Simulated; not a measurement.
# Li2ZnO2: the cost of one run

Method: DFT PBE, scalar-relativistic, plane waves, PAW.

## (1) The system as given

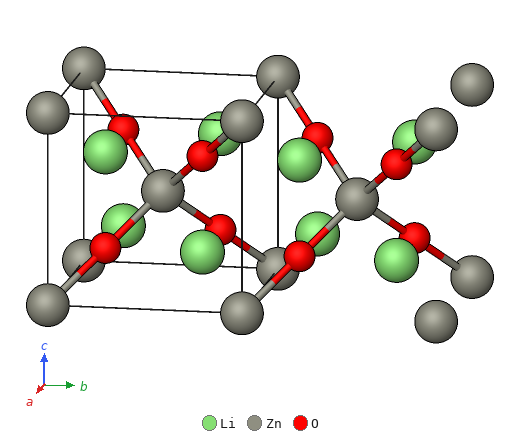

The starting structure, seen slightly off an axis (lithium green, zinc grey, oxygen red). 1×2×1 cells are drawn. Atoms on the faces are drawn again on the opposite ones.

As a file:

```
CELL_PARAMETERS angstrom
4.85418 0.00000 0.00000
0.00000 4.85418 0.00000
0.00000 0.00000 4.85418
ATOMIC_POSITIONS crystal
Li 0.25000 0.25000 0.25000
Li 0.75000 0.75000 0.25000
Li 0.75000 0.25000 0.75000
Li 0.25000 0.75000 0.75000
Zn 0.00000 0.00000 0.00000
Zn 0.50000 0.50000 0.50000
O 0.75000 0.75000 0.75000
O 0.25000 0.25000 0.75000
O 0.25000 0.75000 0.25000
O 0.75000 0.25000 0.25000
```

Recipe of the guess: random cell by space group and Wyckoff sites (Pn-3m, No. 224). The dimensions are guesses.

## (2) Probe: one point on a coarse mesh

File input.yaml:

```yaml
crystal:
  lattice:
    - [4.85418127, 0.0, 0.0]
    - [0.0, 4.85418127, 0.0]
    - [0.0, 0.0, 4.85418127]
  atoms:
    - { symbol: Li, position: [0.25, 0.25, 0.25] }
    - { symbol: Li, position: [0.75, 0.75, 0.25] }
    - { symbol: Li, position: [0.75, 0.25, 0.75] }
    - { symbol: Li, position: [0.25, 0.75, 0.75] }
    - { symbol: Zn, position: [0.0, 0.0, 0.0] }
    - { symbol: Zn, position: [0.5, 0.5, 0.5] }
    - { symbol: O, position: [0.75, 0.75, 0.75] }
    - { symbol: O, position: [0.25, 0.25, 0.75] }
    - { symbol: O, position: [0.25, 0.75, 0.25] }
    - { symbol: O, position: [0.75, 0.25, 0.25] }
basis:
  ecutwfc: 420
kpoints:
  mp_grid: { grid: [4, 4, 4] }
hamiltonian:
  xc: pbe
scf:
  occupations: { method: gaussian, width: 0.1 }
  lower_state_search: "off"
output:
  forces: true
  stress: true
  eigenvalues: true
```

Started as:

```sh
dft run input.yaml --threads 1 --pin off --max-ram 2560MiB --backend cpu --events-out ev --progress --plain --runs-dir out
```

**Question.** How long does this run take on 1 thread of Intel Xeon 6975P-C (Granite Rapids), shared host, and how much memory does it need?

About 1.5 s, with a peak of 0.44 GiB.
